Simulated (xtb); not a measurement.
# Geometry relaxation of C3H11Si2 (charge +1) (part 1 of 5)

- system: C3H11Si2, charge +1, SMILES C[SiH2][Si+](C)C
- method: GFN2-xTB (xtb 6.7.1)

The geometry comes from this level: GFN2-xTB.

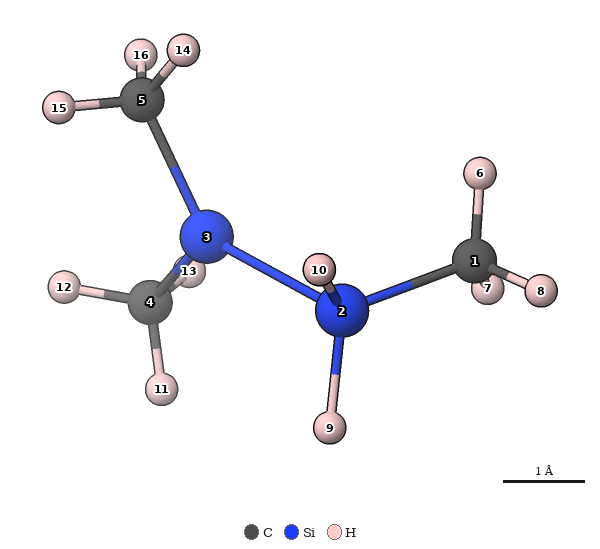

*The input geometry (ball-and-stick view, seen at a tilt; atoms are numbered from 1 in the order of the input).*

Bond lengths as drawn: C–H 1.09 Å, C–Si 1.89 Å, H–Si 1.47 Å and Si–Si 2.38 Å.

### Input file (geom.xyz)
```
16

C      0.433180     2.384770    -1.102560
Si     0.821690     1.549480     0.553210
Si    -0.081300    -0.646680     0.384120
C      0.836640    -2.171580    -0.261160
C     -1.859800    -1.140890     0.803850
H     -0.635830     2.439230    -1.296210
H      0.897680     1.871300    -1.941540
H      0.810040     3.404960    -1.104930
H      2.258960     1.382110     0.795630
H      0.144860     2.176660     1.693910
H      1.917900    -2.061630    -0.198370
H      0.564490    -3.072210     0.289670
H      0.595860    -2.355350    -1.307930
H     -2.503790    -0.278340     0.964900
H     -1.892820    -1.738820     1.714350
H     -2.307770    -1.742980     0.013060
```

Machine: 1 thread of Intel Xeon @ 2.50GHz (Skylake/Cascade Lake), 16 GiB of memory available, shared host.

Command:
```bash
xtb geom.xyz --ohess vtight --gfn2 -c 1 | tee out.txt
```

### Log
```
* xtb version 6.7.1
   ID    Z sym.   atoms
    1    6 C      1, 4, 5
    2   14 Si     2, 3
    3    1 H      6-16

           -------------------------------------------------
          |                Calculation Setup                |
           -------------------------------------------------

          program call               : xtb geom.xyz --ohess vtight --gfn2 -c 1
          coordinate file            : geom.xyz
          omp threads                :                     1

           -------------------------------------------------
          |                 G F N 2 - x T B                 |
           -------------------------------------------------

      * Hamiltonian:
        H0-scaling (s, p, d)           1.850000    2.230000    2.230000
        zeta-weighting                 0.500000
      * Dispersion:
        s8                             2.700000
        a1                             0.520000
        a2                             5.000000
        s9                             5.000000
      * Repulsion:
        kExp                           1.500000    1.000000
        rExp                           1.000000
      * Coulomb:
        alpha                          2.000000
        third order                    shell-resolved
        anisotropic                    true
        a3                             3.000000
        a5                             4.000000
        cn-shift                       1.200000
        cn-exp                         4.000000
        max-rad                        5.000000

          ...................................................
          :                      SETUP                      :
          :.................................................:
          :  # basis functions                  43          :
          :  # atomic orbitals                  41          :
          :  # shells                           23          :
          :  # electrons                        30          :
          :  max. iterations                   250          :
          :  Hamiltonian                  GFN2-xTB          :
          :  restarted?                      false          :
          :  GBSA solvation                  false          :
          :  PC potential                    false          :
          :  electronic temp.          300.0000000     K    :
          :  accuracy                    1.0000000          :
          :  -> integral cutoff          0.2500000E+02      :
          :  -> integral neglect         0.1000000E-07      :
          :  -> SCF convergence          0.1000000E-05 Eh   :
          :  -> wf. convergence          0.1000000E-03 e    :
          :  Broyden damping             0.4000000          :
          :  net charge                          1          :
          :  unpaired electrons                  0          :
          ...................................................

 iter      E             dE          RMSdq      gap      omega  full diag
   1    -15.1413003 -0.151413E+02  0.626E+00    3.10       0.0  T
   2    -15.2525967 -0.111296E+00  0.645E+00    2.44       1.0  T
   3    -15.2640462 -0.114495E-01  0.488E+00    2.63       1.0  T
   4    -15.2519353  0.121109E-01  0.190E+00    2.46       1.0  T
   5    -15.2664968 -0.145615E-01  0.511E-01    2.78       1.0  T
   6    -15.2667670 -0.270186E-03  0.409E-01    2.78       1.0  T
   7    -15.2670207 -0.253630E-03  0.980E-02    2.83       1.0  T
   8    -15.2670821 -0.614184E-04  0.596E-02    2.86       1.0  T
   9    -15.2670947 -0.126553E-04  0.214E-02    2.85       1.2  T
  10    -15.2670953 -0.601463E-06  0.102E-02    2.85       2.4  T
  11    -15.2670961 -0.786179E-06  0.490E-03    2.85       5.1  T
  12    -15.2670962 -0.917611E-07  0.150E-03    2.85      16.7  T
  13    -15.2670962 -0.144319E-07  0.280E-04    2.85      89.3  T
  14    -15.2670962 -0.330154E-10  0.110E-04    2.85     226.6  T

   *** convergence criteria satisfied after 14 iterations ***

         #    Occupation            Energy/Eh            Energy/eV
      -------------------------------------------------------------
         1        2.0000           -0.9387204             -25.5439
       ...           ...                  ...                  ...
         9        2.0000           -0.6247881             -17.0014
        10        2.0000           -0.6130853             -16.6829
        11        2.0000           -0.6082141             -16.5503
        12        2.0000           -0.5868417             -15.9688
        13        2.0000           -0.5774947             -15.7144
        14        2.0000           -0.5670862             -15.4312
        15        2.0000           -0.5474325             -14.8964 (HOMO)
        16                         -0.4427784             -12.0486 (LUMO)
        17                         -0.3733294             -10.1588
        18                         -0.3656968              -9.9511
        19                         -0.3336013              -9.0778
        20                         -0.2953165              -8.0360
       ...                                ...                  ...
        41                          0.6008985              16.3513
      -------------------------------------------------------------
                  HL-Gap            0.1046540 Eh            2.8478 eV
             Fermi-level           -0.4951054 Eh          -13.4725 eV

 SCC (total)                   0 d,  0 h,  0 min,  0.014 sec
 SCC setup                      ...        0 min,  0.000 sec (  0.660%)
 Dispersion                     ...        0 min,  0.000 sec (  0.606%)
 classical contributions        ...        0 min,  0.000 sec (  0.208%)
 integral evaluation            ...        0 min,  0.002 sec ( 12.838%)
 iterations                     ...        0 min,  0.007 sec ( 54.533%)
 molecular gradient             ...        0 min,  0.004 sec ( 30.347%)
 printout                       ...        0 min,  0.000 sec (  0.727%)

         :::::::::::::::::::::::::::::::::::::::::::::::::::::
         ::                     SUMMARY                     ::
         :::::::::::::::::::::::::::::::::::::::::::::::::::::
         :: total energy             -15.053715883337 Eh    ::
         :: gradient norm              0.000289620751 Eh/a0 ::
         :: HOMO-LUMO gap              2.847780794145 eV    ::
         ::.................................................::
         :: SCC energy               -15.267047067068 Eh    ::
         :: -> isotropic ES            0.102888200102 Eh    ::
         :: -> anisotropic ES         -0.015301106923 Eh    ::
         :: -> anisotropic XC          0.001063142222 Eh    ::
         :: -> dispersion             -0.008556170560 Eh    ::
         :: repulsion energy           0.213331183731 Eh    ::
         :: add. restraining           0.000000000000 Eh    ::
         :: total charge               1.000000000000 e     ::
         :::::::::::::::::::::::::::::::::::::::::::::::::::::

      -----------------------------------------------------------
     |                   =====================                   |
     |                        A N C O P T                        |
     |                   =====================                   |
     |               Approximate Normal Coordinate               |
     |                Rational Function Optimizer                |
      -----------------------------------------------------------
      -----------------------------------------------------------
     |                   =====================                   |
     |                        A N C O P T                        |
     |                   =====================                   |
     |               Approximate Normal Coordinate               |
     |                Rational Function Optimizer                |
      -----------------------------------------------------------

          ...................................................
          :                      SETUP                      :
          :.................................................:
          :   optimization level         verytight          :
          :   max. optcycles                   320          :
          :   ANC micro-cycles                  20          :
          :   degrees of freedom                42          :
          :.................................................:
          :   RF solver                   davidson          :
          :   write xtbopt.log                true          :
          :   linear?                        false          :
          :   energy convergence         0.1000000E-06 Eh   :
          :   grad. convergence          0.2000000E-03 Eh/α :
          :   maxmium RF displ.          1.0000000          :
          :   Hlow (freq-cutoff)         0.1000000E-01      :
          :   Hmax (freq-cutoff)         5.0000000          :
          :   S6 in model hess.         20.0000000          :
          ...................................................

generating ANC from exact Hessian ...
Using Lindh-Hessian (1995)
 Shifting diagonal of input Hessian by    9.8677760271100728E-003
 Lowest  eigenvalues of input Hessian
    0.000000    0.000000    0.000000    0.000000    0.000000    0.000000
    0.010000    0.010510    0.010566    0.011801    0.011881    0.012593
    0.012892    0.014392    0.014991    0.017626    0.022261    0.028337
 Highest eigenvalues
    1.061082    1.062684    1.071203    1.072112    1.077630    1.083601

........................................................................
.............................. CYCLE    1 ..............................
........................................................................

 iter      E             dE          RMSdq      gap      omega  full diag
   1    -15.2670962 -0.152671E+02  0.785E-05    2.85       0.0  T
   2    -15.2670962 -0.127098E-10  0.383E-05    2.85     653.4  T
   3    -15.2670962 -0.753175E-11  0.272E-05    2.85     920.5  T
     SCC iter.                  ...        0 min,  0.002 sec
     gradient                   ...        0 min,  0.004 sec
 * total energy  :   -15.0537159 Eh     change       -0.3242739E-10 Eh
   gradient norm :     0.0002897 Eh/α   predicted     0.0000000E+00 (-100.00%)
   displ. norm   :     0.0118484 α      lambda       -0.1248187E-05
   maximum displ.:     0.0076588 α      in ANC's #6, #2, #8, ...

........................................................................
.............................. CYCLE    2 ..............................
........................................................................

 iter      E             dE          RMSdq      gap      omega  full diag
   1    -15.2670773 -0.152671E+02  0.197E-02    2.85       0.0  T
   2    -15.2670773 -0.470377E-07  0.126E-02    2.85       2.0  T
   3    -15.2670773  0.392164E-07  0.485E-03    2.85       5.2  T
   4    -15.2670774 -0.585074E-07  0.134E-03    2.85      18.7  T
   5    -15.2670774  0.156977E-09  0.763E-04    2.85      32.8  T
   6    -15.2670774 -0.490935E-09  0.224E-04    2.85     111.5  T
     SCC iter.                  ...        0 min,  0.003 sec
     gradient                   ...        0 min,  0.004 sec
 * total energy  :   -15.0537163 Eh     change       -0.4626328E-06 Eh
   gradient norm :     0.0003095 Eh/α   predicted    -0.6229135E-06 (  34.65%)
   displ. norm   :     0.0135434 α      lambda       -0.1134164E-05
   maximum displ.:     0.0100546 α      in ANC's #6, #2, #4, ...

........................................................................
.............................. CYCLE    3 ..............................
........................................................................

 iter      E             dE          RMSdq      gap      omega  full diag
   1    -15.2670518 -0.152671E+02  0.130E-02    2.85       0.0  T
   2    -15.2670518 -0.141911E-07  0.881E-03    2.85       2.8  T
   3    -15.2670518 -0.240573E-08  0.196E-03    2.85      12.7  T
   4    -15.2670519 -0.486351E-08  0.970E-04    2.85      25.8  T
   5    -15.2670519  0.164844E-09  0.579E-04    2.85      43.2  T
     SCC iter.                  ...        0 min,  0.003 sec
     gradient                   ...        0 min,  0.004 sec
 * total energy  :   -15.0537176 Eh     change       -0.1276086E-05 Eh
   gradient norm :     0.0002364 Eh/α   predicted    -0.5680835E-06 ( -55.48%)
   displ. norm   :     0.0223640 α      lambda       -0.1271785E-05
   maximum displ.:     0.0165788 α      in ANC's #6, #2, #4, ...

........................................................................
.............................. CYCLE    4 ..............................
........................................................................

 iter      E             dE          RMSdq      gap      omega  full diag
   1    -15.2670522 -0.152671E+02  0.164E-02    2.85       0.0  T
   2    -15.2670523 -0.223937E-07  0.112E-02    2.85       2.2  T
   3    -15.2670523 -0.187898E-08  0.259E-03    2.85       9.7  T
   4    -15.2670523 -0.119334E-07  0.156E-03    2.85      16.1  T
   5    -15.2670523  0.497034E-09  0.648E-04    2.85      38.6  T
   6    -15.2670523 -0.952207E-09  0.363E-04    2.85      68.9  T
     SCC iter.                  ...        0 min,  0.003 sec
     gradient                   ...        0 min,  0.004 sec
 * total energy  :   -15.0537190 Eh     change       -0.1404988E-05 Eh
   gradient norm :     0.0001716 Eh/α   predicted    -0.6357278E-06 ( -54.75%)
   displ. norm   :     0.0258799 α      lambda       -0.1053519E-05
   maximum displ.:     0.0194283 α      in ANC's #6, #2, #4, ...

........................................................................
.............................. CYCLE    5 ..............................
........................................................................

 iter      E             dE          RMSdq      gap      omega  full diag
   1    -15.2670619 -0.152671E+02  0.124E-02    2.85       0.0  T
   2    -15.2670619 -0.112783E-07  0.838E-03    2.85       3.0  T
   3    -15.2670619  0.106670E-07  0.221E-03    2.85      11.3  T
   4    -15.2670619 -0.183248E-07  0.109E-03    2.85      22.9  T
   5    -15.2670619  0.214726E-10  0.533E-04    2.85      46.9  T
   6    -15.2670619 -0.841926E-09  0.156E-04    2.85     160.1  T
     SCC iter.                  ...        0 min,  0.003 sec
     gradient                   ...        0 min,  0.004 sec
 * total energy  :   -15.0537204 Eh     change       -0.1393286E-05 Eh
   gradient norm :     0.0001930 Eh/α   predicted    -0.5274660E-06 ( -62.14%)
   displ. norm   :     0.0312291 α      lambda       -0.1218664E-05
   maximum displ.:     0.0230978 α      in ANC's #6, #2, #4, ...

........................................................................
.............................. CYCLE    6 ..............................
........................................................................

 iter      E             dE          RMSdq      gap      omega  full diag
   1    -15.2670531 -0.152671E+02  0.136E-02    2.85       0.0  T
   2    -15.2670531 -0.167982E-07  0.897E-03    2.85       2.8  T
   3    -15.2670531  0.963938E-08  0.277E-03    2.85       9.0  T
   4    -15.2670531 -0.176815E-07  0.115E-03    2.85      21.6  T
   5    -15.2670531 -0.907647E-10  0.655E-04    2.85      38.2  T
   6    -15.2670532 -0.520027E-09  0.228E-04    2.85     109.8  T
     SCC iter.                  ...        0 min,  0.003 sec
     gradient                   ...        0 min,  0.004 sec
 * total energy  :   -15.0537221 Eh     change       -0.1634584E-05 Eh
   gradient norm :     0.0001480 Eh/α   predicted    -0.6105323E-06 ( -62.65%)
   displ. norm   :     0.0364437 α      lambda       -0.1285603E-05
   maximum displ.:     0.0272376 α      in ANC's #6, #2, #4, ...

........................................................................
.............................. CYCLE    7 ..............................
........................................................................
```

The xtb run behind this (16 atoms in its input) took 1.3 s of wall time on one thread of Intel Xeon Platinum 8259CL (Skylake/Cascade Lake). The machine was shared with other jobs.
